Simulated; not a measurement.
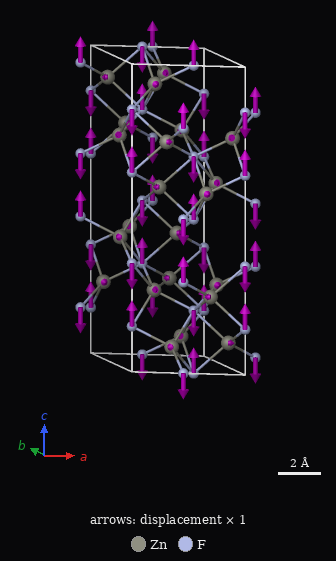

This is a relaxation of a crystal of Zn₃F₂ (built on the corundum_167 type) (coarse preliminary run). The starting structure is drawn; purple arrows show the displacements (the part carried along by the change of the cell is left out), at their true length.

The picture is a ball-and-stick view of the conventional cell (3 times the calculation's cell), seen slightly off an axis. Lengths and directions refer to the drawn axes.

Case: anti-corundum type (R-3c, No. 167).

Level of theory: DFT PBE, scalar-relativistic, plane waves, PAW. Set-up: plane-wave cutoff 420 eV; k-point mesh 6 × 6 × 6; occupations gaussian; smearing width 0.1 eV; no spin polarisation; cell and atoms relaxed; force threshold 0.04 eV/Å; at most 70 steps.

> Atoms of which element are displaced furthest, and by how much?

Fluorine: up to 1.27 Å, against 0.30 Å for zinc.

> What did the optimiser do to the structure, and how much energy did it gain?

After 24 accepted moves (29 points after the start) the energy has fallen by 727 meV per atom. The largest force component goes from 0.67 to 0.023 eV/Å. The pressure goes from 19.39 to 0.03 GPa. The line search rejected the trial step at point 12 of the run. The SCF was repeated 4 times at an unchanged geometry on a basis and grid sized afresh for the cell, which shifted the energy by 89.6 meV per atom at most. The largest moves relative to the cell, 1.27 Å, are those of F atoms. Largest moves by element: F 1.27 Å, Zn 0.30 Å. The drawn cell changes as follows: a = b 5.473 → 4.722 Å (−13.7 %), c 14.941 → 24.944 Å (+66.9 %); the volume changes by +24.3 %. Some distances before and after: F–Zn 2.133 → 3.248 Å, F–Zn 2.267 → 2.159 Å. Bonds break: F–Zn (2.13 → 3.25 Å). Bond angles that change, for instance: F–Zn–F 84.7° → 72.4°, Zn–F–Zn 79.6° → 88.7°. The space group stays R-3c (No. 167).

Timing: the PBE cell relaxation behind this (10 atoms in its input) took 12 min of wall time on one thread of Intel Xeon Platinum 8259CL (Skylake/Cascade Lake), with a peak memory of 0.72 GiB. Launch command: `dft run input.yaml --threads 1 --pin off --max-ram 2560MiB --backend cpu --events-out ev --progress --plain --runs-dir out`. The host was shared, so the time is rough. The program was a development build.
